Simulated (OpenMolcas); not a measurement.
**Excited-state calculation, with input and output: SiH$_{3}$F (part 1 of 3)**

System: SiH$_{3}$F.
Method: CASSCF/ANO-L-VDZP (OpenMolcas 26.06).

The geometry comes from this level: PBE0-D4/def2-TZVP.

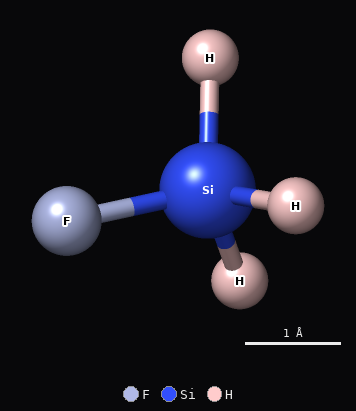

The structure (ball-and-stick view, seen at a tilt). Bond lengths as drawn: F–Si 1.60 Å and H–Si 1.48 Å.

Input file:
```
* FH3Si CASSCF
>>> EXPORT MOLCAS_PRINT=2

&GATEWAY
  Coord
  5
  angstrom
  F       -1.274600       0.162800       0.858000
  Si       0.043300      -0.019300      -0.030700
  H       -0.367800      -0.192600      -1.443700
  H        0.768600      -1.217900       0.451600
  H        0.880500       1.193400       0.123400
  Basis=ANO-L-VDZP
  Group=NoSym

&SEWARD

&RASSCF
  FileOrb=$CurrDir/step2.RasOrb
  Spin=1
  Nactel=14 0 0
  Inactive=6
  Ras2=11
  CIRoot=4 4 1
  OrbListing=Few

&RASSI
  NrOfJobIphs=1 all
```

Run on 1 thread of AMD EPYC (Zen 3), 192 GiB of memory available, shared host.

Launched with:
```bash
export MOLCAS_MEM=1860
pymolcas step4.inp > step4.log
```

The program's output:
```
--- Start Module: gateway ---

                                              &GATEWAY

                       available to each process: 1.9 GB of memory, 1 thread

++    Symmetry information:
      ---------------------

                    Character Table for C1

                             E
                    a        1  x, y, xy, Rz, z, xz, Ry, yz, Rx, I
--

++    Basis set information:
      ----------------------

      Basis set label: F.ANO-L...3S2P1D.

      Electronic valence basis set:
      ------------------
      Associated Effective Charge   9.000000 au
      Associated Actual Charge      9.000000 au
      Nuclear Model: Point charge

      Shell  nPrim  nBasis  Cartesian Spherical Contaminant
         s      14       3        X
         p       9       2        X
         d       4       1                 X

      Basis set label: SI.ANO-L...4S3P1D.

      Electronic valence basis set:
      ------------------
      Associated Effective Charge  14.000000 au
      Associated Actual Charge     14.000000 au
      Nuclear Model: Point charge

      Shell  nPrim  nBasis  Cartesian Spherical Contaminant
         s      17       4        X
         p      12       3        X
         d       5       1                 X

      Basis set label: H.ANO-L...2S1P.

      Electronic valence basis set:
      ------------------
      Associated Effective Charge   1.000000 au
      Associated Actual Charge      1.000000 au
      Nuclear Model: Point charge

      Shell  nPrim  nBasis  Cartesian Spherical Contaminant
         s       8       2        X
         p       4       1        X
--

++    Molecular structure info:
      -------------------------

                    ************************************************
                    **** Cartesian Coordinates / bohr, angstrom ****
                    ************************************************

     Center  Label                x              y              z                     x              y              z
        1      F1              -2.408645       0.307647       1.621385             -1.274600       0.162800       0.858000
        2      SI2              0.081825      -0.036472      -0.058015              0.043300      -0.019300      -0.030700
        3      H3              -0.695041      -0.363961      -2.728198             -0.367800      -0.192600      -1.443700
        4      H4               1.452444      -2.301497       0.853400              0.768600      -1.217900       0.451600
        5      H5               1.663904       2.255199       0.233192              0.880500       1.193400       0.123400

                    ***************************************
                    *    InterNuclear Distances / bohr    *
                    ***************************************

               1 F1            2 SI2           3 H3            4 H4            5 H5
    1 F1       0.000000
    2 SI2      3.023449        0.000000
    3 H3       4.722961        2.800116        0.000000
    4 H4       4.722864        2.799931        4.603649        0.000000
    5 H5       4.722890        2.799916        4.603743        4.603570        0.000000

                    *******************************************
                    *    InterNuclear Distances / angstrom    *
                    *******************************************

               1 F1            2 SI2           3 H3            4 H4            5 H5
    1 F1       0.000000
    2 SI2      1.599940        0.000000
    3 H3       2.499284        1.481757        0.000000
    4 H4       2.499232        1.481660        2.436146        0.000000
    5 H5       2.499246        1.481652        2.436196        2.436104        0.000000

                    **************************************
                    *    Valence Bond Angles / degree    *
                    **************************************
                          Atom centers                 Phi
                      3 H3       2 SI2      4 H4       110.59
                      3 H3       2 SI2      5 H5       110.59
                      4 H4       2 SI2      5 H5       110.59
--

            Nuclear Potential Energy             63.04280721 au

--- Stop Module: gateway /rc=_RC_ALL_IS_WELL_ ---

--- Start Module: seward ---

                                              &SEWARD

                       available to each process: 1.9 GB of memory, 1 thread

               SEWARD will generate:
                  Multipole Moment integrals up to order  2
                  Kinetic Energy integrals
                  Nuclear Attraction integrals (point charge)
                  One-Electron Hamiltonian integrals
                  Velocity integrals
                  Orbital angular momentum around ( -0.8206   0.0882   0.5505 )
                  Velocity quadrupole around ( -0.8206   0.0882   0.5505 )
                  Two-Electron Repulsion integrals

                   Integrals are discarded if absolute value <: 1.00E-14
                   Integral cutoff threshold is set to       <: 1.00E-16

            Nuclear Potential Energy             63.04280721 au

      Basis set specifications :
      Symmetry species         a
      Basis functions           47

--- Stop Module: seward /rc=_RC_ALL_IS_WELL_ ---
--- Module seward spent 2 seconds ---

--- Start Module: rasscf ---

                                              &RASSCF

                       available to each process: 1.9 GB of memory, 1 thread

      Header of the ONEINT file:
      --------------------------

      OrdInt status: non-squared

      Cartesian coordinates in angstrom:
      -----------------------------------------------------
      No.  Label        X            Y            Z
      -----------------------------------------------------
       1   F1        -1.27460000   0.16280000   0.85800000
       2   SI2        0.04330000  -0.01930000  -0.03070000
       3   H3        -0.36780000  -0.19260000  -1.44370000
       4   H4         0.76860000  -1.21790000   0.45160000
       5   H5         0.88050000   1.19340000   0.12340000
      -----------------------------------------------------
      Nuclear repulsion energy =   63.04280721

++    Wave function specifications:
      -----------------------------

      Number of closed shell electrons          12
      Number of electrons in active shells      14
      Max number of holes in RAS1 space          0
      Max nr of electrons in RAS3 space          0
      Number of inactive orbitals                6
      Number of active orbitals                 11
      Number of secondary orbitals              30
      Spin quantum number                      0.0
      State symmetry                             1
--

++    Orbital specifications:
      -----------------------

      Symmetry species                           1
                                                 a
      Frozen orbitals                            0
      Inactive orbitals                          6
      Active orbitals                           11
      RAS1 orbitals                              0
      RAS2 orbitals                             11
      RAS3 orbitals                              0
      Secondary orbitals                        30
      Deleted orbitals                           0
      Number of basis functions                 47
--

++    CI expansion specifications:
      ----------------------------

      Number of CSFs                         32670
      Number of spin combinations            54615
      Number of determinants                108900
      Number of root(s) required                 4
      Root chosen for geometry opt.              4
      CI roots used                              1     2     3     4
      weights                                0.250 0.250 0.250 0.250
      highest root included in the CI            4
      max. size of the explicit Hamiltonian    200
--

++    Optimization specifications:
      ----------------------------

      RASSCF algorithm: Conventional
      Maximum number of macro iterations       200
      Maximum number of SX iterations          100
      Threshold for RASSCF energy            1.000E-08
      Threshold for max MO rotation          1.000E-01
      Threshold for max BLB element          1.000E-04
      Level shift parameter                  5.000E-01
      Make Quasi-Newton update
--

      The MO-coefficients are taken from the file:
      step2.RasOrb
      Title: RASSCF average (pseudo-natural) orbitals

      Total molecular charge    0.00

      ************************************************************************************************************************
      *                                            Wave function control section                                             *
      ************************************************************************************************************************

                                         RASSCF iterations: Energy and convergence statistics
                                         ----------------------------------------------------

          iter iter root      energy       change     param      element    value   shift minimum  type update hh:mm:ss
 Nr of preliminary CI iterations:   6
        1   1    5    0  -390.02493155    0.00E+00  -7.64E-05    2  14 1 -1.19E-04*  0.24   0.00    SX    NO    0:00:06
        2   1    4    0  -390.02493156   -7.47E-09  -2.47E-05    7  42 1  8.05E-06   0.24   0.00    SX    NO    0:00:02
        3   1    4    0  -390.02493156   -9.99E-10  -1.07E-05   14  23 1  4.04E-06   0.24   0.00    SX    NO    0:00:02
        4   7    5    0  -390.02493434   -2.78E-06*  6.95E-05    2  14 1  1.08E-04*  0.24   0.00    SX    NO    0:00:05
        5   1    4    0  -390.02493434   -4.78E-09  -2.49E-05    7  42 1 -7.60E-06   0.24   1.32    QN   YES    0:00:02
      Convergence after  5 iterations
        6   1    4    0  -390.02493434   -5.57E-10  -2.49E-05    2  14 1 -6.43E-06   0.24   1.32    QN   YES    0:00:02

      ************************************************************************************************************************
                                                      Wave function printout:
                       occupation of active orbitals, and spin coupling of open shells (u,d: Spin up or down)
      ************************************************************************************************************************

      Note: transformation to natural orbitals
      has been made, which may change the order of the CSFs.

      printout of CI-coefficients larger than  0.05 for root  1
      energy=    -390.306449
      conf/sym  11111111111     Coeff  Weight
             1  22222220000   0.97952 0.95946
            41  22222200020  -0.05776 0.00334
           143  2222u2u0dd0  -0.05069 0.00257
          1160  22220220200  -0.05192 0.00270

      printout of CI-coefficients larger than  0.05 for root  2
      energy=    -389.973734
      conf/sym  11111111111     Coeff  Weight
             2  222222ud000   0.58346 0.34043
           316  222u222d000  -0.78315 0.61332
           339  222u22ud0d0  -0.05000 0.00250
           373  222u220d020  -0.05229 0.00273

      printout of CI-coefficients larger than  0.05 for root  3
      energy=    -389.972727
      conf/sym  11111111111     Coeff  Weight
             3  22222u2d000   0.97605 0.95267
            44  22222u0d020   0.05557 0.00309
          1162  22220u2d200  -0.05121 0.00262

      printout of CI-coefficients larger than  0.05 for root  4
      energy=    -389.846827
      conf/sym  11111111111     Coeff  Weight
             2  222222ud000  -0.77398 0.59904
            23  2222220u0d0  -0.11121 0.01237
            56  22222uud00d   0.05607 0.00314
           107  2222u2d2000  -0.08190 0.00671
           110  2222u2dud00   0.06070 0.00368
           112  2222u2udd00   0.07100 0.00504
           316  222u222d000  -0.58062 0.33711
           602  22u222du00d   0.05375 0.00289
           604  22u222ud00d   0.05067 0.00257
           737  2u2222d2000   0.06686 0.00447

      Natural orbitals and occupation numbers for root  1
      sym 1:   1.998909   1.998236   1.978541   1.999417   1.977357   1.999410   1.978443   0.002405   0.023718   0.021842
               0.021722

      Natural orbitals and occupation numbers for root  2
      sym 1:   1.998962   1.999270   1.977663   1.009094   1.976591   1.997386   1.968817   1.000972   0.024393   0.024056
               0.022797

      Natural orbitals and occupation numbers for root  3
      sym 1:   1.999046   1.998205   1.969080   1.997967   1.976780   1.023023   1.977271   0.987506   0.024347   0.023656
               0.023118

      Natural orbitals and occupation numbers for root  4
      sym 1:   1.998897   1.998026   1.980651   1.973239   1.977213   1.999048   1.014123   1.004424   0.019707   0.014351
               0.020322

      ************************************************************************************************************************
      *                                                    Final results                                                     *
      ************************************************************************************************************************

++    Final optimization conditions:
      ------------------------------

      Average CI energy                            -390.02493434
      RASSCF energy for state  4                   -389.84682684
      Super-CI energy                                -0.00000000
      RASSCF energy change                            0.00000000
      Max change in MO coefficients               2.813E-05
      Max non-diagonal density matrix element    -2.490E-05
      Maximum BLB matrix element                 -6.428E-06
      (orbital pair   2,  14 in symmetry   1)
      Norm of electronic gradient            1.348E-01
--

      Final state energy(ies):
      ------------------------

::    RASSCF root number  1 Total energy:   -390.30644907
::    RASSCF root number  2 Total energy:   -389.97373435
::    RASSCF root number  3 Total energy:   -389.97272711
::    RASSCF root number  4 Total energy:   -389.84682684

++    Molecular orbitals:
      -------------------

      Pseudonatural active orbitals and approximate occupation numbers

      Molecular orbitals for symmetry species 1: a

      Orbital                 1         2         3         4         5         6         7         8         9        10
      Energy           -68.8561  -26.3189   -6.2030   -4.3096   -4.3080   -4.3077   -1.6771   -0.7544   -0.7328   -0.5157
      Occ. No.           2.0000    2.0000    2.0000    2.0000    2.0000    2.0000    1.9989    1.9965    1.9794    1.7498
```

The OpenMolcas run behind this (5 atoms in its input) took 88 s of wall time on one thread of AMD EPYC 7R43 (Zen 3). The machine was shared, so the time is rough.
